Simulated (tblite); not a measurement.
## Geometry relaxation of C₈H₁₁NO

C₈H₁₁NO, SMILES C=CCC#CC(=O)NCC, computed with GFN2-xTB geometry optimisation, gas phase (tblite 0.8.0).

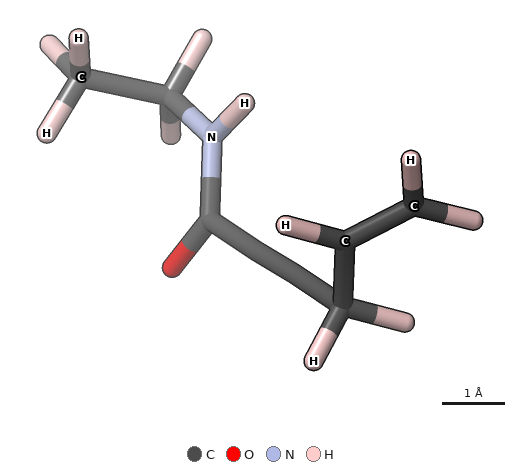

Fig. 1: The structure as given in the input (stick view, seen at a tilt).

**Input**
```
{"job": {"xc": "GFN2-xTB", "basis": "xTB", "kind": "relax"}, "charge": 0, "multiplicity": 1}
C      4.297600     0.685300    -0.448500
C      3.428200     0.262000     0.479400
C      2.879700    -1.135900     0.556800
C      1.412600    -1.075200     0.384600
C      0.217300    -1.052300     0.271700
C     -1.221400    -1.001100     0.100300
O     -1.917600    -1.843200     0.633800
N     -1.667300     0.043600    -0.661700
C     -3.074600     0.239600    -0.925500
C     -3.746300     1.045100     0.182100
H      4.661400     1.705200    -0.431600
H      4.629000     0.038700    -1.247800
H      3.120400     0.946100     1.285300
H      3.313600    -1.772500    -0.223500
H      3.125500    -1.567400     1.523300
H     -0.999100     0.685500    -1.038300
H     -3.159200     0.777900    -1.876600
H     -3.574400    -0.734600    -1.032700
H     -3.676100     0.529600     1.145100
H     -3.255300     2.024500     0.299400
H     -4.803000     1.215900    -0.046600
```

The first line tells a small driver script what to run in tblite; the rest is the geometry in Å.

Machine: 1 CPU thread, shared host.

Launched with:
```bash
OMP_NUM_THREADS=1 python <driver script> task.json out
```

**What the program printed**
```
step      E/eV     max force
  0    -806.43131    1.227
  1    -806.47034    1.813
  2    -806.49338    1.366
  3    -806.50831    0.805
  4    -806.51739    0.246
  5    -806.52110    0.144
  6    -806.52349    0.120
  7    -806.52541    0.095
  8    -806.52713    0.087
  9    -806.52825    0.080
 10    -806.52914    0.086
 11    -806.52998    0.080
 12    -806.53080    0.068
 13    -806.53149    0.056
 14    -806.53197    0.057
 15    -806.53255    0.055
 16    -806.53311    0.066
 17    -806.53358    0.055
 18    -806.53398    0.045
 19    -806.53442    0.055
 20    -806.53494    0.055
 21    -806.53544    0.054
 22    -806.53586    0.047
 23    -806.53618    0.043
 24    -806.53646    0.042
 25    -806.53668    0.039
 26    -806.53668    0.039
 27    -806.53677    0.035
 28    -806.53694    0.066
 29    -806.53700    0.105
 30    -806.53716    0.049
 31    -806.53744    0.052
 32    -806.53773    0.062
 33    -806.53797    0.047
 34    -806.53825    0.037
 35    -806.53850    0.039
 36    -806.53874    0.052
 37    -806.53896    0.049
 38    -806.53919    0.035
 39    -806.53945    0.035
 40    -806.53969    0.050
 41    -806.54003    0.052
 42    -806.54051    0.047
 43    -806.54118    0.066
 44    -806.54198    0.071
 45    -806.54284    0.065
 46    -806.54376    0.068
 47    -806.54482    0.080
 48    -806.54602    0.092
 49    -806.54723    0.088
 50    -806.54843    0.070
 51    -806.54928    0.218
 52    -806.55066    0.084
 53    -806.55188    0.056
 54    -806.55325    0.098
 55    -806.55377    0.057
 56    -806.55446    0.062
 57    -806.55497    0.049
 58    -806.55519    0.031
 59    -806.55543    0.031
 60    -806.55560    0.035
 61    -806.55573    0.029
 62    -806.55583    0.027
 63    -806.55593    0.023
 64    -806.55607    0.025
 65    -806.55619    0.026
 66    -806.55630    0.026
 67    -806.55640    0.023
 68    -806.55650    0.019
 69    -806.55658    0.015
 70    -806.55664    0.017
 71    -806.55668    0.015
 72    -806.55672    0.012
 73    -806.55675    0.015
 74    -806.55678    0.009
 75    -806.55680    0.016
 76    -806.55682    0.010
 77    -806.55684    0.009
 78    -806.55686    0.008
 79    -806.55688    0.008
 80    -806.55689    0.009
 81    -806.55690    0.008
 82    -806.55691    0.007
 83    -806.55693    0.009
 84    -806.55694    0.009
 85    -806.55696    0.009
 86    -806.55698    0.009
 87    -806.55701    0.012
 88    -806.55704    0.012
 89    -806.55707    0.011
 90    -806.55710    0.011
 91    -806.55712    0.013
 92    -806.55715    0.013
 93    -806.55717    0.041
 94    -806.55720    0.028
 95    -806.55722    0.021
 96    -806.55728    0.013
 97    -806.55732    0.016
 98    -806.55736    0.012
 99    -806.55738    0.008
100    -806.55739    0.008
101    -806.55741    0.012
102    -806.55743    0.012
103    -806.55744    0.007
104    -806.55744    0.006
105    -806.55745    0.008
106    -806.55746    0.007
107    -806.55746    0.005
108    -806.55747    0.004
109    -806.55747    0.005
110    -806.55747    0.006
111    -806.55747    0.005
112    -806.55748    0.003
```

**Trajectory as extended XYZ (Å, eV, eV/Å), 11 of the 12 frames kept, from step=0 to step=112**
```
21
Properties=species:S:1:pos:R:3:forces:R:3 step=0 energy=-806.43131
C     4.2976    0.6853   -0.4485   -0.8840  -0.2300   0.8200
C     3.4282    0.2620    0.4794    0.8730   0.5970  -0.3480
C     2.8797   -1.1359    0.5568   -0.7540   0.3500  -0.3920
C     1.4126   -1.0752    0.3846    1.0370  -0.3010   0.2290
C     0.2173   -1.0523    0.2717   -0.1350   0.4860  -0.3870
C    -1.2214   -1.0011    0.1003    0.1430  -0.0890   0.2550
O    -1.9176   -1.8432    0.6338   -0.3100   0.2840  -0.3090
N    -1.6673    0.0436   -0.6617   -0.0080  -0.9640   0.4380
C    -3.0746    0.2396   -0.9255   -0.1450   0.1490  -0.1500
C    -3.7463    1.0451    0.1821   -0.0560   0.4120   0.3230
H     4.6614    1.7052   -0.4316   -0.0050  -0.2660  -0.0980
H     4.6290    0.0387   -1.2478    0.0160   0.1220   0.0880
H     3.1204    0.9461    1.2853    0.0580  -0.4070  -0.4620
H     3.3136   -1.7725   -0.2235   -0.1270   0.1220   0.0290
H     3.1255   -1.5674    1.5233   -0.1130  -0.0980   0.2110
H    -0.9991    0.6855   -1.0383    0.1420   0.1880  -0.0550
H    -3.1592    0.7779   -1.8766   -0.0470  -0.0620   0.0400
H    -3.5744   -0.7346   -1.0327    0.2460   0.1260   0.1310
H    -3.6761    0.5296    1.1451   -0.0120  -0.0080  -0.2820
H    -3.2553    2.0245    0.2994   -0.1740  -0.3290  -0.1020
H    -4.8030    1.2159   -0.0466    0.2560  -0.0810   0.0230
21
Properties=species:S:1:pos:R:3:forces:R:3 step=10 energy=-806.52914
C     4.2794    0.6836   -0.4416   -0.0380  -0.0250   0.0430
C     3.4385    0.2650    0.4861   -0.0110  -0.0060  -0.0250
C     2.8619   -1.1236    0.5520    0.0080   0.0280  -0.0040
C     1.4184   -1.0940    0.3979    0.0240   0.0370  -0.0230
C     0.2297   -0.9983    0.2358    0.0340  -0.0320   0.0180
C    -1.2132   -1.0058    0.1066    0.0550   0.0620  -0.0220
O    -1.9288   -1.8374    0.6216   -0.0180  -0.0360  -0.0030
N    -1.6616    0.0140   -0.6700    0.0170  -0.0160   0.0180
C    -3.0675    0.2439   -0.9205    0.0210   0.0010  -0.0160
C    -3.7367    1.0549    0.1874    0.0080  -0.0110  -0.0120
H     4.6672    1.6894   -0.4424   -0.0160  -0.0370   0.0000
H     4.6248    0.0428   -1.2382   -0.0280   0.0000   0.0400
H     3.1069    0.9323    1.2718   -0.0010  -0.0040  -0.0270
H     3.2928   -1.7507   -0.2356   -0.0410   0.0190   0.0500
H     3.0943   -1.5687    1.5276   -0.0080   0.0000  -0.0710
H    -0.9947    0.6868   -1.0113   -0.0040   0.0430   0.0260
H    -3.1548    0.7673   -1.8753   -0.0430  -0.0340  -0.0350
H    -3.5505   -0.7341   -0.9970    0.0070   0.0060   0.0170
H    -3.6705    0.5152    1.1282    0.0250   0.0200   0.0100
H    -3.2590    2.0265    0.2977    0.0120  -0.0160   0.0160
H    -4.7856    1.2076   -0.0517   -0.0040   0.0020  -0.0020
21
Properties=species:S:1:pos:R:3:forces:R:3 step=20 energy=-806.53494
C     4.2720    0.6790   -0.4360    0.0140  -0.0020   0.0010
C     3.4312    0.2686    0.4928   -0.0390  -0.0120   0.0100
C     2.8592   -1.1199    0.5498   -0.0160   0.0100   0.0010
C     1.4193   -1.0785    0.3916   -0.0130  -0.0320   0.0150
C     0.2295   -0.9931    0.2377    0.0230   0.0020   0.0010
C    -1.2093   -0.9998    0.0966    0.0040   0.0150  -0.0020
O    -1.9272   -1.8408    0.5952    0.0100   0.0020  -0.0370
N    -1.6548    0.0234   -0.6778    0.0010  -0.0120   0.0060
C    -3.0644    0.2368   -0.9211    0.0400  -0.0260  -0.0280
C    -3.7241    1.0561    0.1852    0.0000  -0.0160  -0.0200
H     4.6631    1.6822   -0.4464   -0.0010  -0.0130  -0.0210
H     4.6103    0.0213   -1.2207    0.0250   0.0260  -0.0020
H     3.0880    0.9412    1.2689    0.0160  -0.0270  -0.0080
H     3.2825   -1.7439   -0.2438   -0.0010   0.0310   0.0350
H     3.0882   -1.5786    1.5182    0.0010   0.0050  -0.0220
H    -0.9987    0.7295   -0.9727   -0.0330  -0.0070   0.0180
H    -3.1738    0.7311   -1.8901   -0.0110   0.0100   0.0150
H    -3.5327   -0.7504   -0.9709    0.0010   0.0170   0.0260
H    -3.6503    0.5193    1.1269    0.0070   0.0090   0.0210
H    -3.2435    2.0263    0.2945    0.0060  -0.0050  -0.0230
H    -4.7734    1.2073   -0.0488   -0.0340   0.0240   0.0120
21
Properties=species:S:1:pos:R:3:forces:R:3 step=30 energy=-806.53716
C     4.2707    0.6765   -0.4339    0.0380   0.0140  -0.0280
C     3.4267    0.2696    0.4930   -0.0320  -0.0220   0.0300
C     2.8579   -1.1199    0.5517   -0.0040   0.0010   0.0030
C     1.4180   -1.0850    0.3966   -0.0470   0.0030  -0.0030
C     0.2292   -0.9888    0.2398    0.0450  -0.0010  -0.0050
C    -1.2083   -0.9993    0.0876    0.0130   0.0000   0.0000
O    -1.9257   -1.8508    0.5691    0.0130  -0.0070  -0.0270
N    -1.6556    0.0277   -0.6807   -0.0020  -0.0130   0.0090
C    -3.0668    0.2307   -0.9206    0.0210  -0.0090  -0.0040
C    -3.7211    1.0578    0.1832    0.0010  -0.0040  -0.0120
H     4.6609    1.6798   -0.4512   -0.0030   0.0010   0.0030
H     4.6159    0.0181   -1.2152    0.0030   0.0110   0.0030
H     3.0831    0.9415    1.2689    0.0060  -0.0080  -0.0140
H     3.2835   -1.7381   -0.2439   -0.0030  -0.0020   0.0150
H     3.0915   -1.5808    1.5173    0.0070   0.0060  -0.0030
H    -1.0096    0.7528   -0.9507   -0.0190  -0.0160   0.0120
H    -3.1852    0.7170   -1.8924   -0.0090   0.0010   0.0060
H    -3.5273   -0.7601   -0.9561   -0.0100   0.0120   0.0090
H    -3.6405    0.5288    1.1293    0.0020   0.0160   0.0090
H    -3.2341    2.0262    0.2789   -0.0080   0.0100  -0.0050
H    -4.7723    1.2131   -0.0417   -0.0110   0.0090   0.0030
21
Properties=species:S:1:pos:R:3:forces:R:3 step=40 energy=-806.53969
C     4.2799    0.6783   -0.4335   -0.0150   0.0090  -0.0160
C     3.4310    0.2663    0.4879   -0.0120  -0.0110   0.0150
C     2.8613   -1.1226    0.5575   -0.0080   0.0060  -0.0020
C     1.4201   -1.0884    0.4027    0.0450  -0.0010  -0.0210
C     0.2346   -0.9872    0.2264   -0.0200  -0.0220  -0.0040
C    -1.2030   -1.0186    0.0684    0.0220  -0.0100   0.0200
O    -1.9037   -1.8956    0.5282   -0.0040   0.0060  -0.0290
N    -1.6652    0.0192   -0.6750    0.0110   0.0030   0.0200
C    -3.0754    0.2282   -0.9118   -0.0050   0.0140   0.0170
C    -3.7260    1.0724    0.1828    0.0030   0.0080  -0.0020
H     4.6601    1.6860   -0.4439    0.0020  -0.0150   0.0000
H     4.6328    0.0299   -1.2200   -0.0050  -0.0070   0.0310
H     3.0828    0.9393    1.2609    0.0100   0.0030  -0.0080
H     3.2847   -1.7529   -0.2299    0.0000   0.0180   0.0020
H     3.0982   -1.5725    1.5279   -0.0140   0.0080  -0.0080
H    -1.0226    0.7512   -0.9335   -0.0100   0.0080   0.0090
H    -3.1897    0.7118   -1.8854   -0.0290  -0.0220  -0.0120
H    -3.5462   -0.7579   -0.9382    0.0150   0.0070   0.0000
H    -3.6371    0.5628    1.1396   -0.0050   0.0230  -0.0170
H    -3.2457    2.0467    0.2570    0.0040  -0.0130  -0.0030
H    -4.7798    1.2206   -0.0393    0.0170  -0.0130   0.0100
21
Properties=species:S:1:pos:R:3:forces:R:3 step=61 energy=-806.55573
C     4.3023    0.6786   -0.4105   -0.0030  -0.0040   0.0090
C     3.4219    0.2868    0.4901    0.0130  -0.0030   0.0010
C     2.8684   -1.1075    0.5691    0.0060  -0.0030  -0.0060
C     1.4416   -1.1139    0.3203   -0.0130  -0.0050   0.0080
C     0.2602   -1.0619    0.1012    0.0000   0.0150   0.0020
C    -1.1678   -1.1417   -0.1053   -0.0250   0.0020   0.0140
O    -1.8140   -2.1449    0.1150   -0.0020   0.0010  -0.0150
N    -1.6944    0.0175   -0.5754   -0.0070   0.0040   0.0030
C    -3.1087    0.1942   -0.8084    0.0020  -0.0030  -0.0020
C    -3.7333    1.1824    0.1724    0.0060  -0.0070  -0.0020
H     4.6821    1.6859   -0.4385   -0.0130  -0.0030   0.0030
H     4.6879    0.0050   -1.1591    0.0010   0.0010   0.0080
H     3.0403    0.9762    1.2319   -0.0040   0.0040  -0.0120
H     3.3580   -1.7535   -0.1643    0.0010  -0.0070  -0.0090
H     3.0398   -1.5224    1.5684    0.0170   0.0090  -0.0010
H    -1.0889    0.8147   -0.6941   -0.0150   0.0050   0.0010
H    -3.2639    0.5389   -1.8372   -0.0030  -0.0100   0.0080
H    -3.5664   -0.7910   -0.6904    0.0190   0.0000  -0.0050
H    -3.5869    0.8422    1.1947    0.0110   0.0000  -0.0020
H    -3.2866    2.1693    0.0646    0.0030  -0.0070   0.0010
H    -4.8006    1.2620   -0.0157    0.0060   0.0110  -0.0040
21
Properties=species:S:1:pos:R:3:forces:R:3 step=71 energy=-806.55668
C     4.3046    0.6779   -0.4070    0.0030   0.0010  -0.0030
C     3.4166    0.2868    0.4857    0.0030  -0.0020   0.0100
C     2.8686   -1.1090    0.5698   -0.0020  -0.0050  -0.0030
C     1.4410   -1.1190    0.3237   -0.0040  -0.0020   0.0040
C     0.2610   -1.0607    0.0980   -0.0050   0.0000   0.0030
C    -1.1646   -1.1472   -0.1236   -0.0030   0.0010   0.0080
O    -1.8035   -2.1628    0.0579    0.0070  -0.0070   0.0010
N    -1.6993    0.0199   -0.5622    0.0040  -0.0010  -0.0110
C    -3.1138    0.1862   -0.7974    0.0050   0.0060   0.0000
C    -3.7307    1.1918    0.1694   -0.0010  -0.0020   0.0010
H     4.6780    1.6872   -0.4345   -0.0020   0.0040  -0.0060
H     4.7013    0.0028   -1.1480    0.0080  -0.0020   0.0010
H     3.0247    0.9795    1.2187   -0.0090   0.0060  -0.0020
H     3.3566   -1.7571   -0.1627    0.0070   0.0000  -0.0080
H     3.0480   -1.5176    1.5702   -0.0050  -0.0040  -0.0010
H    -1.1038    0.8272   -0.6603    0.0020   0.0010   0.0050
H    -3.2745    0.5129   -1.8314   -0.0030  -0.0060   0.0000
H    -3.5642   -0.8003   -0.6627   -0.0020   0.0150   0.0010
H    -3.5761    0.8694    1.1962   -0.0030  -0.0030   0.0030
H    -3.2802    2.1746    0.0414    0.0000  -0.0040  -0.0010
H    -4.7986    1.2742   -0.0122   -0.0010   0.0020  -0.0020
21
Properties=species:S:1:pos:R:3:forces:R:3 step=81 energy=-806.55690
C     4.3051    0.6778   -0.4055   -0.0010   0.0010  -0.0030
C     3.4150    0.2865    0.4852   -0.0040   0.0010   0.0000
C     2.8693   -1.1104    0.5687   -0.0040   0.0000  -0.0020
C     1.4409   -1.1197    0.3265   -0.0010  -0.0010  -0.0010
C     0.2603   -1.0577    0.1046   -0.0030  -0.0060  -0.0050
C    -1.1645   -1.1462   -0.1218    0.0030  -0.0020   0.0030
O    -1.8018   -2.1633    0.0565    0.0030  -0.0020   0.0040
N    -1.6986    0.0194   -0.5655    0.0010  -0.0010   0.0020
C    -3.1135    0.1863   -0.7985    0.0010   0.0020   0.0040
C    -3.7289    1.1921    0.1688   -0.0030   0.0010   0.0020
H     4.6731    1.6890   -0.4375    0.0010   0.0020   0.0020
H     4.7085    0.0013   -1.1416    0.0050  -0.0030   0.0010
H     3.0156    0.9812    1.2123   -0.0050   0.0010   0.0010
H     3.3563   -1.7555   -0.1675    0.0000   0.0000   0.0010
H     3.0503   -1.5224    1.5674    0.0030   0.0020  -0.0020
H    -1.1043    0.8288   -0.6532   -0.0020   0.0030  -0.0020
H    -3.2771    0.5102   -1.8327    0.0040   0.0020   0.0000
H    -3.5648   -0.7991   -0.6607    0.0010   0.0000  -0.0020
H    -3.5770    0.8676    1.1954    0.0000   0.0010   0.0000
H    -3.2763    2.1742    0.0427    0.0010  -0.0040  -0.0010
H    -4.7964    1.2769   -0.0145   -0.0020   0.0040  -0.0020
21
Properties=species:S:1:pos:R:3:forces:R:3 step=91 energy=-806.55712
C     4.3061    0.6789   -0.4024    0.0040   0.0010   0.0000
C     3.4075    0.2884    0.4800    0.0030  -0.0010  -0.0040
C     2.8698   -1.1114    0.5636   -0.0060   0.0000   0.0000
C     1.4410   -1.1249    0.3261    0.0010  -0.0020  -0.0050
C     0.2607   -1.0616    0.1036   -0.0100  -0.0050   0.0070
C    -1.1651   -1.1481   -0.1161    0.0000  -0.0020   0.0040
O    -1.8036   -2.1633    0.0683   -0.0010   0.0020  -0.0040
N    -1.6979    0.0177   -0.5608   -0.0010  -0.0010   0.0020
C    -3.1117    0.1868   -0.7977   -0.0010   0.0030   0.0040
C    -3.7285    1.1926    0.1687   -0.0020   0.0030   0.0010
H     4.6691    1.6917   -0.4381    0.0030   0.0040   0.0050
H     4.7231   -0.0019   -1.1268    0.0030   0.0020  -0.0050
H     2.9947    0.9841    1.1988   -0.0020   0.0010  -0.0050
H     3.3566   -1.7529   -0.1761    0.0040   0.0010   0.0090
H     3.0565   -1.5236    1.5611    0.0020  -0.0020  -0.0020
H    -1.1037    0.8271   -0.6486    0.0070  -0.0030  -0.0040
H    -3.2699    0.5137   -1.8318   -0.0020  -0.0010  -0.0020
H    -3.5653   -0.7980   -0.6642   -0.0010  -0.0010   0.0000
H    -3.5845    0.8651    1.1956    0.0000   0.0020  -0.0050
H    -3.2696    2.1722    0.0469    0.0000   0.0000   0.0040
H    -4.7944    1.2843   -0.0209   -0.0010  -0.0010  -0.0010
21
Properties=species:S:1:pos:R:3:forces:R:3 step=101 energy=-806.55741
C     4.3128    0.6819   -0.3968   -0.0010   0.0000   0.0070
C     3.3973    0.2916    0.4685    0.0070   0.0010  -0.0090
C     2.8698   -1.1120    0.5556   -0.0020   0.0000  -0.0010
C     1.4411   -1.1362    0.3181   -0.0080   0.0020  -0.0020
C     0.2591   -1.0759    0.1030    0.0050  -0.0030   0.0030
C    -1.1671   -1.1593   -0.1169    0.0060   0.0000   0.0000
O    -1.8070   -2.1756    0.0547   -0.0070  -0.0090   0.0020
N    -1.6985    0.0133   -0.5450   -0.0020   0.0040  -0.0030
C    -3.1109    0.1867   -0.7890    0.0010   0.0000   0.0030
C    -3.7289    1.2010    0.1676    0.0000   0.0010   0.0020
H     4.6695    1.6971   -0.4302   -0.0010   0.0060  -0.0010
H     4.7516    0.0000   -1.1071    0.0040  -0.0030   0.0000
H     2.9624    0.9914    1.1699    0.0020  -0.0020   0.0040
H     3.3649   -1.7525   -0.1793   -0.0070   0.0000   0.0000
H     3.0595   -1.5194    1.5548   -0.0030   0.0040   0.0000
H    -1.0998    0.8194   -0.6328    0.0000   0.0030  -0.0020
H    -3.2644    0.5075   -1.8259    0.0020   0.0000  -0.0020
H    -3.5689   -0.7955   -0.6517    0.0010  -0.0010   0.0010
H    -3.5937    0.8788    1.1973    0.0000  -0.0010   0.0000
H    -3.2646    2.1779    0.0443    0.0020   0.0000   0.0000
H    -4.7930    1.2968   -0.0300    0.0020  -0.0020  -0.0010
21
Properties=species:S:1:pos:R:3:forces:R:3 step=112 energy=-806.55748
C     4.3155    0.6830   -0.3956    0.0010   0.0010  -0.0010
C     3.3962    0.2921    0.4651    0.0010   0.0010   0.0000
C     2.8684   -1.1114    0.5528    0.0010   0.0010   0.0000
C     1.4393   -1.1356    0.3180    0.0010   0.0000   0.0000
C     0.2567   -1.0791    0.1061    0.0010  -0.0010   0.0010
C    -1.1695   -1.1607   -0.1129    0.0000  -0.0010  -0.0010
O    -1.8121   -2.1750    0.0616   -0.0010  -0.0010   0.0010
N    -1.6978    0.0121   -0.5447   -0.0010  -0.0010  -0.0010
C    -3.1095    0.1874   -0.7897   -0.0010   0.0010   0.0010
C    -3.7280    1.2004    0.1681    0.0000   0.0000   0.0000
H     4.6694    1.6993   -0.4289    0.0010   0.0010   0.0030
H     4.7598    0.0016   -1.1031   -0.0010  -0.0030   0.0000
H     2.9579    0.9917    1.1648    0.0000   0.0010  -0.0010
H     3.3613   -1.7530   -0.1825    0.0000   0.0020  -0.0010
H     3.0593   -1.5178    1.5522   -0.0010   0.0000   0.0000
H    -1.0971    0.8165   -0.6355   -0.0020   0.0000   0.0000
H    -3.2612    0.5099   -1.8264   -0.0010   0.0000   0.0020
H    -3.5684   -0.7947   -0.6540   -0.0010   0.0010  -0.0020
H    -3.5963    0.8754    1.1973    0.0010  -0.0020  -0.0010
H    -3.2616    2.1767    0.0486    0.0000   0.0000  -0.0010
H    -4.7914    1.2981   -0.0325    0.0010   0.0010   0.0010
```

**Key numbers**

- outcome: converged
- total energy: −806.5575 eV
- wall time: 0.95 s
- peak memory: 0.18 GiB

Hardware: one thread of Arm Neoverse V1. The machine was shared with other jobs.
